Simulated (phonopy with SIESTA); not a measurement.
# How the atoms of SnO₂ vibrate

A single layer of SnO₂ with a hexagonal cell, 2.0 Å from its lowest to its highest nuclei; a = 3.168 Å in the plane. Drawn are three of the zone-centre modes. The arrows give direction and relative size of each atom's displacement. Modes computed with LDA in SIESTA and phonopy by finite displacements in a 1 × 1 × 1 supercell (9 × 9 × 1 k-points for the unit cell).

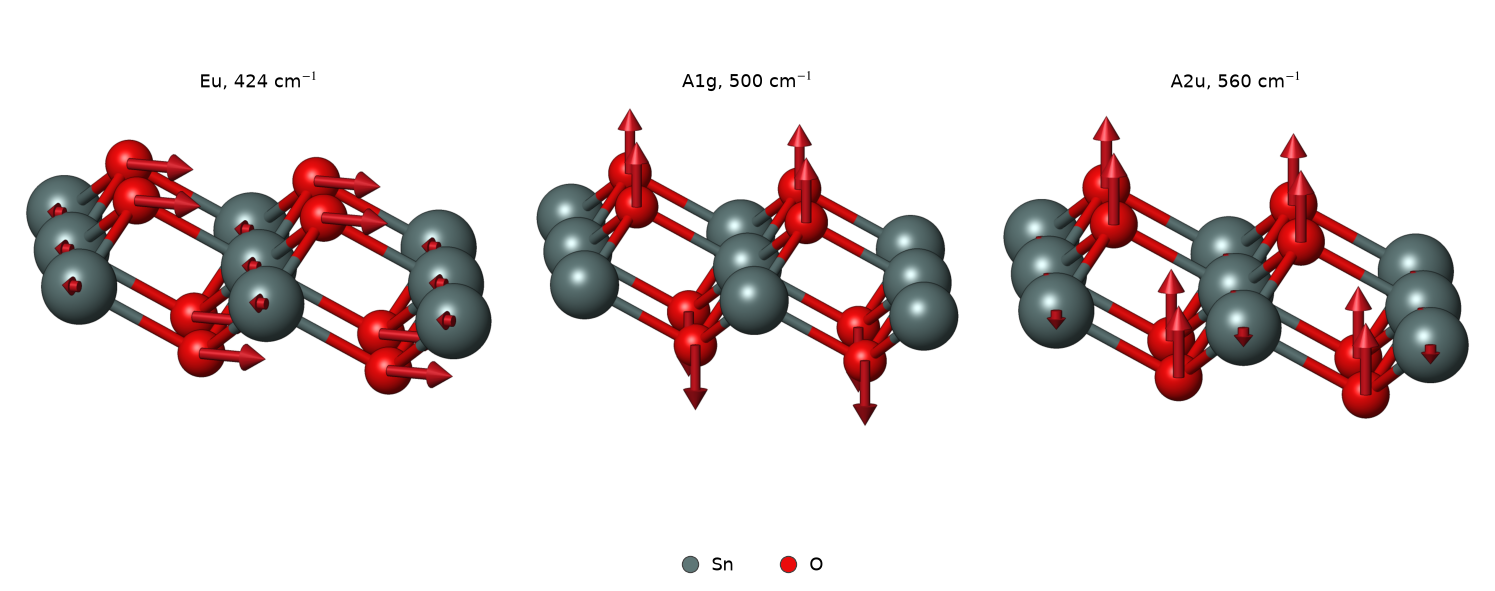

- The Eu mode at 424 cm⁻¹ is twofold, so the motion can also point elsewhere; in it O has 79 % of the kinetic energy.
- The A1g mode at 500 cm⁻¹: the Sn atom stays at rest and the O atoms move.
- The A2u mode at 560 cm⁻¹: O has 79 % of the kinetic energy.

Cost of the run (SIESTA, forces on displaced supercells, LDA, SnO2, 3 atoms, k-mesh 9×9×1, basis TZP, supercell 1×1×1): 54 s of wall time on 2 threads of Arm Neoverse V1, shared host.
